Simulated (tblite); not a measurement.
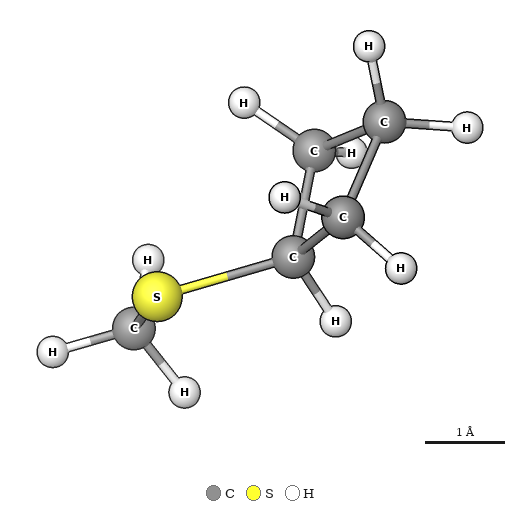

Fig. 1: The starting structure (ball-and-stick view, seen at a tilt). Bond lengths as drawn: C–C 1.53 to 1.54 Å, C–H 1.08 to 1.09 Å and C–S 1.81 to 1.82 Å.

C$_{5}$H$_{10}$S: molecular dynamics

System: C$_{5}$H$_{10}$S.
Method: GFN2-xTB Langevin dynamics, gas phase (tblite 0.8.0).

Input
```
{"job": {"kind": "md", "xc": "GFN2-xTB", "basis": "xTB", "temperature": 300, "steps": 2000, "every": 50}, "charge": 0, "multiplicity": 1}
C      2.651595    -0.215875     0.070453
S      1.471042     1.001597     0.716778
C     -0.026487     0.394214    -0.122375
C     -1.318433     1.141913     0.226171
C     -2.009681    -0.209040     0.468855
C     -0.640302    -0.904457     0.420397
H      3.612841     0.007491     0.520093
H      2.331180    -1.215169     0.350143
H      2.714985    -0.123075    -1.010483
H      0.189111     0.364964    -1.191037
H     -1.731558     1.767471    -0.561826
H     -1.214083     1.734500     1.132415
H     -2.661028    -0.502916    -0.351494
H     -2.554244    -0.301555     1.405346
H     -0.560409    -1.775926    -0.227226
H     -0.262125    -1.155194     1.409863
```

The first line tells a small driver script what to run in tblite; the rest is the geometry in Å.

Launch command:
```bash
OMP_NUM_THREADS=1 python <driver script> task.json out
```

The program's output
```
t/fs     T/K      E/eV
    0.0   244.0   -517.77840
   25.0   115.0   -517.42127
   50.0   236.9   -517.40007
   75.0   232.8   -517.32126
  100.0   250.5   -517.27479
  125.0   299.1   -517.35381
  150.0   302.0   -517.25276
  175.0   290.3   -517.18732
  200.0   315.9   -517.07580
  225.0   380.1   -517.08067
  250.0   360.6   -517.02834
  275.0   529.6   -517.36114
  300.0   209.6   -516.95560
  325.0   302.2   -517.37619
  350.0   296.8   -517.15495
  375.0   314.0   -517.13659
  400.0   359.9   -517.26604
  425.0   326.5   -517.29503
  450.0   348.6   -517.18902
  475.0   354.7   -517.11042
  500.0   382.0   -517.21168
  525.0   386.7   -517.12160
  550.0   424.3   -517.17275
  575.0   326.2   -517.12113
  600.0   315.4   -517.13874
  625.0   316.5   -517.23842
  650.0   272.6   -517.21765
  675.0   385.7   -517.32261
  700.0   313.6   -517.06667
  725.0   390.7   -517.12718
  750.0   240.0   -517.25475
  775.0   370.4   -517.35340
  800.0   357.0   -517.29118
  825.0   432.4   -517.22002
  850.0   204.8   -516.97927
  875.0   350.0   -517.08243
  900.0   339.1   -517.07457
  925.0   367.2   -517.14240
  950.0   255.0   -516.95975
  975.0   352.8   -517.19837
 1000.0   357.5   -517.22099
```

Trajectory as extended XYZ (Å, eV, eV/Å), 13 of the 41 frames kept, from step=0 to step=40
```
16
Properties=species:S:1:pos:R:3:forces:R:3 step=0 time_fs=0.0 energy=-517.77840 temperature=244.0
C     2.6516   -0.2159    0.0705   -0.0008   0.0013  -0.0038
S     1.4710    1.0016    0.7168    0.0021   0.0024  -0.0010
C    -0.0265    0.3942   -0.1224   -0.0021  -0.0007   0.0006
C    -1.3184    1.1419    0.2262   -0.0008  -0.0007   0.0022
C    -2.0097   -0.2090    0.4689    0.0002  -0.0027  -0.0003
C    -0.6403   -0.9045    0.4204   -0.0010  -0.0004  -0.0003
H     3.6128    0.0075    0.5201    0.0055   0.0001   0.0018
H     2.3312   -1.2152    0.3501   -0.0024  -0.0039   0.0068
H     2.7150   -0.1231   -1.0105   -0.0012   0.0049  -0.0033
H     0.1891    0.3650   -1.1910    0.0029   0.0034  -0.0007
H    -1.7316    1.7675   -0.5618    0.0026  -0.0009  -0.0018
H    -1.2141    1.7345    1.1324    0.0009  -0.0014   0.0000
H    -2.6610   -0.5029   -0.3515    0.0003  -0.0002  -0.0003
H    -2.5542   -0.3016    1.4053   -0.0008   0.0012   0.0007
H    -0.5604   -1.7759   -0.2272   -0.0050  -0.0015   0.0035
H    -0.2621   -1.1552    1.4099   -0.0001  -0.0007  -0.0039
16
Properties=species:S:1:pos:R:3:forces:R:3 step=3 time_fs=75.0 energy=-517.32126 temperature=232.8
C     2.5366   -0.0242    0.1455    0.8105  -0.2829   3.0827
S     1.1970    0.9962    0.7922    0.1377   0.2357   0.3955
C    -0.1469    0.2289   -0.1284   -1.0826   0.1339   1.0569
C    -1.4765    0.9695    0.1633    0.7205   1.2828   0.4375
C    -2.1165   -0.3100    0.6076   -0.9836  -1.1390  -0.4746
C    -0.7957   -1.0358    0.5676    1.7751   1.1006  -0.3576
H     3.4793    0.2768    0.6969   -1.0792  -0.5239  -0.5980
H     2.2823   -1.0733    0.2988    0.2355   0.1154   0.0925
H     2.6067    0.2143   -0.8371    0.4738   0.4695  -2.8698
H     0.1568    0.1718   -1.1631   -0.1292  -0.2363  -0.2247
H    -1.8701    1.5572   -0.6490   -0.3953  -0.1386  -0.4394
H    -1.3668    1.6947    1.0049    0.0866  -0.5337  -0.4244
H    -2.7926   -0.7985   -0.0994   -0.1615   0.4477  -0.1880
H    -2.6122   -0.3365    1.5557   -0.2285   0.2946   0.6134
H    -0.7553   -1.8672   -0.1271    0.1335  -0.5052   0.6762
H    -0.3232   -1.1044    1.5698   -0.3135  -0.7208  -0.7784
16
Properties=species:S:1:pos:R:3:forces:R:3 step=7 time_fs=175.0 energy=-517.18732 temperature=290.3
C     2.3290    0.1346   -0.0058    0.1976  -1.6294   0.9435
S     1.0273    1.0318    0.8127   -0.8417  -0.7636  -0.1629
C    -0.3294    0.0146    0.0216   -0.4332   1.5702   1.0535
C    -1.6635    0.7160    0.3755   -0.0371   0.4967  -0.1484
C    -2.1346   -0.5531    1.0517   -0.8609  -1.1461  -1.4580
C    -0.7817   -1.1931    0.8012    0.5314  -2.3003   0.8296
H     3.2627    0.5739    0.2253    0.8906   0.4308   0.2218
H     2.3683   -0.9629    0.2632   -0.2199   1.1259  -0.0879
H     2.0945    0.2456   -1.0171    0.0653  -0.0542  -1.6698
H    -0.2067   -0.1146   -1.0350    0.5422   0.0304  -0.4174
H    -2.2465    0.9698   -0.4867   -0.3223   0.2589  -0.5669
H    -1.6006    1.6331    1.0003    0.1698  -0.7684  -0.2055
H    -2.9772   -1.1201    0.5348    0.9775   0.7881   0.1422
H    -2.4729   -0.4788    2.0213   -0.3624   0.3652   2.3051
H    -0.9218   -2.1844    0.3031    0.4436   0.8256  -0.3383
H    -0.1227   -1.4841    1.6692   -0.7404   0.7702  -0.4406
16
Properties=species:S:1:pos:R:3:forces:R:3 step=10 time_fs=250.0 energy=-517.02834 temperature=360.6
C     2.3885    0.1847   -0.0768   -1.0696   0.7623  -1.5149
S     0.9920    0.9124    0.9277    0.0793  -0.1076  -0.1010
C    -0.5120    0.0872    0.2509   -1.0066  -0.6682  -1.3664
C    -1.9987    0.5874    0.5604    1.5834   1.1290   0.1162
C    -2.3650   -0.8155    1.1179    2.7060   1.2364  -1.1542
C    -0.8660   -1.2515    0.8975   -1.2550   0.6363   1.1232
H     3.3802    0.5704    0.2705   -1.2408  -0.3461  -0.2938
H     2.3036   -0.9106   -0.0438    0.2318   0.5321   0.0502
H     2.1100    0.5673   -1.1505    0.9754  -0.7910   1.7436
H    -0.4262   -0.0659   -0.8765    0.3442   0.5040   1.2327
H    -2.4512    0.9101   -0.4213    0.0430  -0.3397   1.3388
H    -2.0070    1.4340    1.3142   -0.1646  -0.9675  -0.9283
H    -3.0484   -1.2635    0.4864   -1.3144  -1.1671  -1.1117
H    -2.6365   -0.9031    2.1244   -0.5607   0.2413   1.2611
H    -0.6998   -2.1659    0.3926    0.1534  -0.6917  -0.9002
H    -0.4270   -1.3537    1.8716    0.4953   0.0376   0.5047
16
Properties=species:S:1:pos:R:3:forces:R:3 step=13 time_fs=325.0 energy=-517.37619 temperature=302.2
C     2.1102    0.2784    0.1169    1.1439   0.9835  -1.6574
S     0.7811    0.7324    1.1774   -0.2506   0.6553   1.7727
C    -0.6434   -0.0828    0.4175    0.8068   0.0552  -0.2300
C    -1.9673    0.5691    0.7509   -0.6892   0.7389  -0.2931
C    -2.4909   -0.8336    1.1164   -0.9948   0.4623   0.8777
C    -1.1265   -1.4550    0.8966    0.4192   0.7619   0.4515
H     3.1132    0.6168    0.4703   -0.9985  -0.3350   0.1435
H     2.0917   -0.7727   -0.0545    0.2096  -0.7585  -0.0123
H     1.9502    0.8016   -0.8586    0.1485  -0.3828   0.4619
H    -0.3335   -0.1179   -0.6026   -0.2490   0.1004  -1.0376
H    -2.5081    1.1690   -0.0620    0.7797  -0.9961   0.9539
H    -1.8674    1.2250    1.6285   -0.1032  -0.1482  -0.3139
H    -3.3106   -1.1460    0.4802   -0.0222  -0.2975   0.0655
H    -2.7562   -0.8960    2.1954   -0.2961  -0.0266  -0.8105
H    -0.9769   -2.1977    0.1458   -0.2265  -0.6720  -0.3412
H    -0.7110   -1.7706    1.8469    0.3226  -0.1408  -0.0308
16
Properties=species:S:1:pos:R:3:forces:R:3 step=17 time_fs=425.0 energy=-517.29503 temperature=326.5
C     1.7388   -0.1109    0.4562   -0.2125  -1.5024  -0.6850
S     0.4688    0.7325    1.4333    0.6682   0.1051   0.0173
C    -0.9477    0.0361    0.5669   -0.4267   1.2911  -0.1948
C    -2.2455    0.4242    1.2626   -0.3942  -0.8402   0.9730
C    -2.5802   -1.0904    1.3930    0.1757  -0.2190   1.9953
C    -1.2509   -1.4155    0.7227   -0.3989  -0.5007   0.1592
H     2.7727    0.1206    0.7108   -0.4249   0.7313  -0.3252
H     1.6758   -1.1817    0.6822   -0.1754  -0.0707   0.2950
H     1.4454   -0.0966   -0.6213    0.6701   0.7048   0.7233
H    -0.9448    0.3930   -0.4422    0.3872   0.1723  -0.8160
H    -3.0460    0.8843    0.7272   -0.0681   0.6652  -0.7492
H    -2.0576    1.0261    2.1487   -0.1643  -0.3282   0.3117
H    -3.4454   -1.3563    0.8136   -0.2942  -0.1780  -0.1540
H    -2.6969   -1.5473    2.4414    0.1355   0.8472  -1.3428
H    -1.3515   -1.9492   -0.1882   -0.1182  -0.4504  -1.0482
H    -0.5579   -1.9609    1.3096    0.6408  -0.4274   0.8403
16
Properties=species:S:1:pos:R:3:forces:R:3 step=20 time_fs=500.0 energy=-517.21168 temperature=382.0
C     1.7116   -0.3967    0.5904    1.8871   2.2125   0.3988
S     0.4726    0.7255    1.2716   -0.0698   0.4253   0.2124
C    -1.0508    0.0187    0.5926   -1.1001   1.1804  -0.8616
C    -2.3542    0.2698    1.4763    2.3455  -2.2390  -1.2372
C    -2.6835   -1.2270    1.2300   -0.9977   0.1393  -1.6638
C    -1.2714   -1.4604    0.6859   -0.0725  -1.1443  -0.7955
H     2.5047   -0.5394    1.3442   -0.3278   0.2151  -0.2929
H     1.2355   -1.2776    0.4380   -1.1450  -2.5546  -0.6790
H     2.1607    0.0227   -0.3249   -0.2624  -0.2050   0.3351
H    -1.2320    0.3705   -0.4975    0.4282  -0.2637   1.5924
H    -2.9092    1.0525    1.0890   -1.4567   1.0551  -0.4765
H    -2.0811    0.4015    2.4823    0.2755   0.4470   1.1970
H    -3.4463   -1.3669    0.4159    0.4728   0.1535   0.7975
H    -2.9492   -1.8478    2.0764   -0.1059   0.1782   0.1432
H    -1.0759   -2.0438   -0.2505   -0.6821   0.4959   0.4341
H    -0.7129   -1.9879    1.4195    0.8108  -0.0956   0.8961
16
Properties=species:S:1:pos:R:3:forces:R:3 step=23 time_fs=575.0 energy=-517.12113 temperature=326.2
C     1.8353   -0.3404    0.7804   -0.1817  -0.2505   0.0933
S     0.5025    0.8030    1.2915    0.5589   0.4440   0.7144
C    -0.9638    0.1028    0.4900    1.4875  -2.5994   0.7810
C    -2.2949    0.3842    1.1030   -1.4898   0.3569  -1.9052
C    -2.6893   -1.1255    0.9251   -0.0878   1.5115  -1.6243
C    -1.2414   -1.4535    0.7750    2.7087   0.6450  -1.5861
H     2.7727    0.0016    1.2652   -0.6694  -0.0226  -0.8172
H     1.5971   -1.3138    1.1844   -0.0429  -0.2814   0.2940
H     1.8215   -0.4713   -0.3106    0.4764   0.5308   0.3648
H    -0.7091    0.2472   -0.5288   -0.7606   0.3712  -1.1390
H    -2.8566    1.1743    0.5060    0.2737  -0.8921   1.1310
H    -2.1938    0.5901    2.1495   -0.1268   0.4825   0.2989
H    -3.2821   -1.3785    0.0246    0.2361   0.3568   0.5461
H    -3.1117   -1.4924    1.7891   -1.1916  -1.0555   1.6126
H    -0.8321   -2.1111   -0.0704   -0.9572   0.6179   1.0958
H    -0.7240   -1.7307    1.6890   -0.2336  -0.2151   0.1399
16
Properties=species:S:1:pos:R:3:forces:R:3 step=27 time_fs=675.0 energy=-517.32261 temperature=385.7
C     1.9750   -0.4651    0.9625    0.5630  -0.1641   0.7778
S     0.6739    0.7190    1.4435    1.1200   0.3535   0.4008
C    -0.5527   -0.0198    0.4394   -2.2776  -0.0680  -0.2879
C    -1.9892    0.5476    0.5251   -1.3911  -0.0742   0.4880
C    -2.5548   -0.8645    0.8461    1.6803  -0.2920  -1.8193
C    -1.0900   -1.3707    0.8900    0.0891  -1.0683  -0.2158
H     2.8790   -0.2827    1.5896   -0.6947   0.0432  -0.6756
H     1.6272   -1.4760    1.1710   -0.0615   0.0523   0.0907
H     2.1726   -0.3909   -0.0997    0.1953   0.2508  -0.0152
H    -0.2708   -0.1375   -0.5708    0.7751   0.4971  -1.2298
H    -2.4832    1.0089   -0.3504    0.7409  -0.1496   0.2366
H    -2.2061    1.1810    1.3883    0.4942   0.2278  -0.1440
H    -3.1122   -1.3337    0.0308   -0.0339   0.2316   0.1106
H    -3.0401   -1.0291    1.7550   -0.9081   0.1375   1.2412
H    -0.8349   -2.1815    0.1240   -0.2974   0.6597   1.5052
H    -0.7799   -1.5461    1.9282    0.0064  -0.6372  -0.4634
16
Properties=species:S:1:pos:R:3:forces:R:3 step=30 time_fs=750.0 energy=-517.25475 temperature=240.0
C     2.2390   -0.3280    1.2818    0.3105   0.5819   1.2797
S     0.7929    0.6670    1.6525    0.1996   1.0133  -0.2409
C    -0.4409   -0.1605    0.6567   -0.6323  -1.5580   0.4135
C    -1.7720    0.5670    0.5675   -1.3263   0.0991   0.5297
C    -2.4841   -0.6988    1.1492   -0.9034   0.9301  -0.6653
C    -1.1396   -1.2968    1.4861    0.1496   0.3599   0.7938
H     3.1139    0.2128    1.6521   -0.2274  -0.3765   0.7533
H     2.0342   -1.2904    1.7077    0.5106  -0.4385   0.2219
H     2.4498   -0.3658    0.2700   -0.2061  -0.3312  -2.2075
H    -0.1224   -0.5494   -0.3138    0.4840   0.3833   0.1712
H    -2.1261    0.8040   -0.4522    0.3523   0.3177   0.6040
H    -1.8933    1.4156    1.2881    0.3613  -0.5085  -0.9240
H    -2.8748   -1.2799    0.2935   -0.5442   0.3277   0.7048
H    -3.2377   -0.4607    1.9603    0.8175  -0.6943  -1.0014
H    -1.0769   -2.3448    1.2314    0.4889  -0.1530  -0.3592
H    -0.9169   -1.2048    2.5520    0.1652   0.0469  -0.0736
16
Properties=species:S:1:pos:R:3:forces:R:3 step=33 time_fs=825.0 energy=-517.22002 temperature=432.4
C     2.3887   -0.0967    1.3986   -0.8150   0.1528  -0.4535
S     0.8600    0.8594    1.7822   -0.7703  -0.3987   0.0812
C    -0.5554   -0.1953    1.0214    0.4187   1.5546   0.5000
C    -1.8556    0.6383    0.8078    0.3074  -0.7130  -0.0902
C    -2.6315   -0.5884    1.3734   -0.4106   1.4330   1.1398
C    -1.3432   -1.2693    1.8480    0.3729   0.5855  -1.6783
H     3.1907    0.6397    1.1824   -0.5434  -0.7126   0.3534
H     2.5477   -0.7476    2.2654    0.3726   0.2107  -0.5071
H     2.0985   -0.6547    0.4893    0.6081   0.0862   0.5094
H    -0.1024   -0.3382    0.0453   -0.1206  -1.1258   0.1066
H    -2.0572    0.8711   -0.2630    0.1175  -0.1352   0.7799
H    -1.9152    1.5646    1.3855    0.0054  -0.3384  -0.0153
H    -3.2165   -1.0345    0.5916   -0.1064  -0.5807  -0.0282
H    -3.2637   -0.3284    2.2526    0.0460  -0.1629  -0.7771
H    -1.2291   -2.2979    1.5276    0.2361  -0.1435  -0.1604
H    -1.2233   -1.2287    2.9155    0.2815   0.2880   0.2397
16
Properties=species:S:1:pos:R:3:forces:R:3 step=37 time_fs=925.0 energy=-517.14240 temperature=367.2
C     2.4745    0.2512    1.4764   -0.2620  -1.8023   1.0232
S     0.8507    0.8108    1.9579   -1.9430   0.0925  -0.4019
C    -0.4843   -0.1834    1.0168   -0.7073  -0.6393   1.1565
C    -1.7450    0.5819    0.5372   -0.1280  -0.0670   0.7359
C    -2.6453   -0.5250    1.1231   -0.7331  -0.0925   1.2210
C    -1.4490   -1.0903    1.9270    0.8071   2.5467  -0.4371
H     3.1355    1.0210    1.8030    0.4844   0.4465  -0.4473
H     2.6889   -0.6505    2.0711    0.1156   0.1506   0.2016
H     2.4937   -0.1211    0.4832    0.2367   0.5577  -1.0732
H    -0.0418   -0.8111    0.2482    0.3274   0.3242  -0.0441
H    -1.8623    0.6737   -0.5302    0.2271   0.4158  -0.2864
H    -1.8838    1.5612    1.0747    0.1959  -0.9954  -0.6620
H    -3.0436   -1.3103    0.4824    0.3268   0.3184  -0.6115
H    -3.5686   -0.1732    1.6822    1.2480  -0.2073  -0.2067
H    -1.2429   -2.1191    1.9498    0.0604  -1.3168  -0.3976
H    -1.3786   -0.7434    2.9495   -0.2560   0.2683   0.2296
16
Properties=species:S:1:pos:R:3:forces:R:3 step=40 time_fs=1000.0 energy=-517.22099 temperature=357.5
C     2.2657    0.5022    1.6142   -1.6542  -2.0744   0.0624
S     0.5218    1.0776    2.0233    0.8806   0.0224  -0.6643
C    -0.4355   -0.0567    0.9154    0.8907  -1.3272   0.8702
C    -1.6318    0.4956    0.1886   -0.8076   0.1581   0.2591
C    -2.5915   -0.3198    1.0465   -0.1146  -1.0667   0.4583
C    -1.3859   -0.9628    1.7440    0.3510   1.2628   1.2679
H     3.0434    1.1893    1.7792    0.3767   1.0670   0.2433
H     2.4255   -0.3896    2.3052   -0.0712   0.9104  -1.1509
H     2.1959    0.2247    0.5362    0.3643   0.0505   0.9712
H     0.3101   -0.6827    0.3544   -0.6432   0.8833   0.1821
H    -1.6844    0.2661   -0.8415    0.1250  -0.4030  -1.1644
H    -1.8452    1.5304    0.2790    0.2914   1.1340   0.2357
H    -3.0921   -1.1411    0.5705   -0.6487  -0.0081  -0.7972
H    -3.3335    0.1898    1.6789    0.5829   0.0766  -0.2068
H    -1.2402   -2.0148    1.5937   -0.0672  -0.4232  -0.0795
H    -1.3555   -0.7342    2.8285    0.1440  -0.2623  -0.4870
```

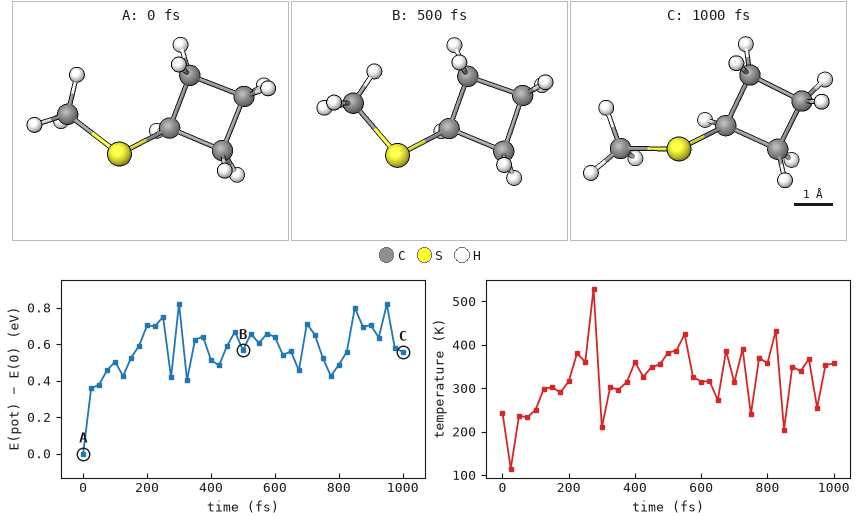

Fig. 2: Frames of the molecular dynamics (ball-and-stick, seen on its broad side) above the curves, on which the letters mark them. The trajectory kept here has 41 frames over 1000 fs. The temperature starts at 244 K, ranges from 115 to 530 K and averages 340 K over the second half. The potential energy ends 0.557 eV above its first value. After an unweighted best fit of the last frame on the first, the root-mean-square displacement is 0.47 Å, and S2 has moved furthest (0.85 Å).

Key numbers

| quantity | value |
| --- | --- |
| outcome | finished |
| mean temperature over the second half | 340 K |
| trajectory | 41 frames kept, 1000 fs |
| hardware | 1 CPU thread, shared host |
| wall time | 35 s |
| peak memory | 0.18 GiB |

Hardware used: one thread of AMD EPYC. The machine was shared with other jobs.
